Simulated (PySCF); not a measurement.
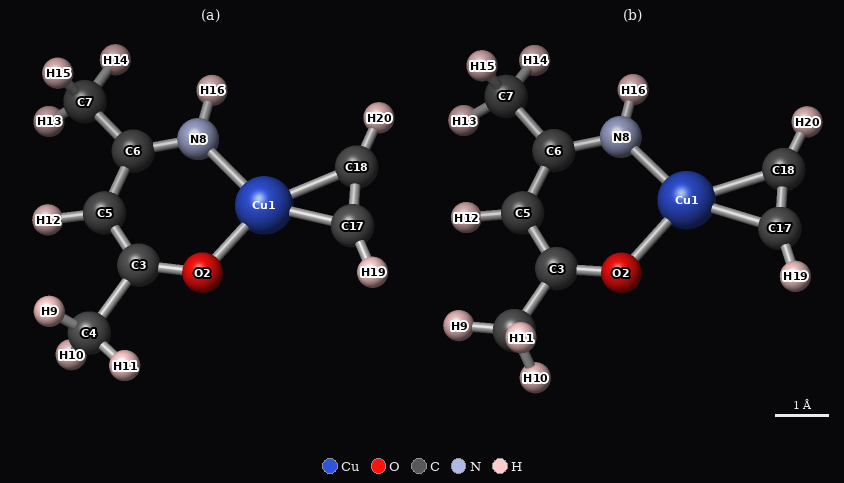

The structure of C7H10CuNO before (left) and after (right) a relaxation, at one scale.

A ball-and-stick model, seen at a tilt.

The start comes from GFN2-xTB. Its atoms were then displaced at random by about 0.03 Å.

The calculation used PySCF, PBE0-D3(BJ)/def2-SVP geometry optimisation, gas phase. 

Question: Summarise the run.

Answer: The largest move after the best rigid fit is that of H10, 1.01 Å. Largest moves by element: H 1.01 Å, C 0.13 Å, Cu 0.12 Å, O 0.09 Å, N 0.05 Å. Among the contacts that change: C3–C4 1.673 → 1.507 Å, Cu1–C17 1.828 → 1.953 Å, Cu1–O2 1.813 → 1.929 Å, Cu1–C5 3.099 → 3.187 Å. Among the angles between lasting bonds that change: H9–C4–H11 118.7° → 109.3°, C3–C4–H9 104.2° → 113.2°, N8–Cu1–C18 110.1° → 116.4°. Among other motions, torsion angles change about C3–C4 by about 55°. After 22 geometry steps the energy has fallen by 1.179 eV.

Time and hardware: the PBE0-D3(BJ)/def2-SVP geometry optimisation behind this (20 atoms in its input) took 3.9 min on 2 threads of Intel Xeon 6975P-C, with a peak memory of 1.2 GiB. The host was shared, so the time is rough.
